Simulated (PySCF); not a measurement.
Input file:

```
{"job": {"kind": "sp", "xc": "TPSSh", "basis": "ma-def2-SVP", "d3": "d3bj", "grid": 3}, "charge": 1, "multiplicity": 2}
Al    -0.717725    -0.329753    -0.201784
H      0.559025     0.730028    -0.930554
B      0.973665     0.462369     0.257093
H      0.948847    -0.822071     0.318044
H     -1.428495    -1.379380    -1.310351
H     -2.329126    -0.419095     0.197382
H      0.023584     0.838246     1.020698
H      2.039972     0.933384     0.509967
```

Command:

```sh
OMP_NUM_THREADS=1 python redox_run.py task.json out
```

Geometry: PBE0-D3(BJ)/def2-SVP.

These are results of DFT single point, gas phase, functional TPSSh in PySCF, not measurements.

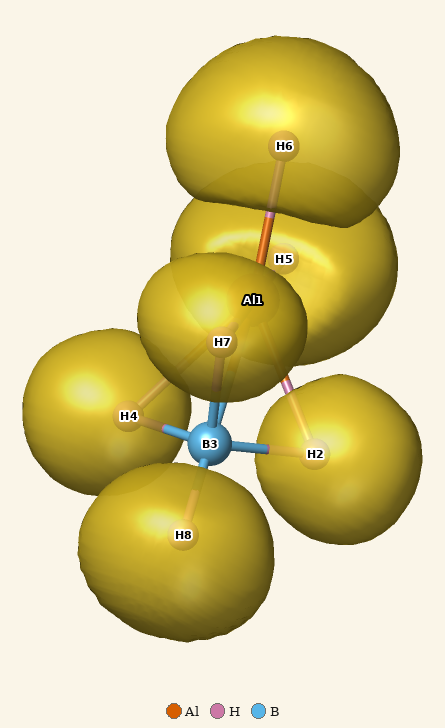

AlBH6 (charge +1, doublet). Isosurface of the ELF at 0.9 (yellow), seen at an oblique angle. Core shells and regions of very low density are left out.

**Identify the bonds, lone pairs and shells in this picture.**

The ELF exceeds this value in six regions around hydrogen nuclei.

Values along some short contacts:
Al–B (1.92 Å): the ELF is about 0.35 at the midpoint. B–H (1.19 Å): the ELF climbs to about 1 towards the hydrogen, as it does in any bond to H (a covalent bond by its length).

Cost: the PySCF run behind this (8 atoms in its input) took 5.9 s on one thread of Arm Neoverse V2, with a peak memory of 0.42 GiB. The host was shared with other jobs.
